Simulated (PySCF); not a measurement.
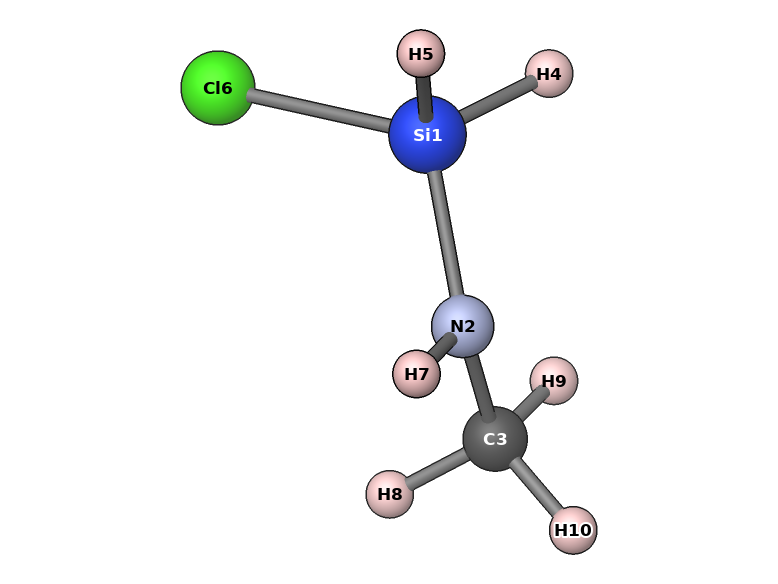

The geometry was computed by an optimisation with PBE0-D4/def2-TZVP. No frequency run is at hand to confirm it as a minimum.

Give the bond lengths.

```json
{"bond": "Si1–N2", "length (Å)": "1.697"}
{"bond": "Si1–H4", "length (Å)": "1.480"}
{"bond": "Si1–H5", "length (Å)": "1.479"}
{"bond": "Si1–Cl6", "length (Å)": "2.075"}
{"bond": "N2–C3", "length (Å)": "1.450"}
{"bond": "N2–H7", "length (Å)": "1.008"}
{"bond": "C3–H8", "length (Å)": "1.096"}
{"bond": "C3–H9", "length (Å)": "1.093"}
{"bond": "C3–H10", "length (Å)": "1.093"}
```

The PBE0-D4/def2-TZVP run behind this (10 atoms in its input) needed 7.8 min (wall time) on 4 threads of Intel Xeon at 2.5 GHz. The host was shared, so the time is rough.
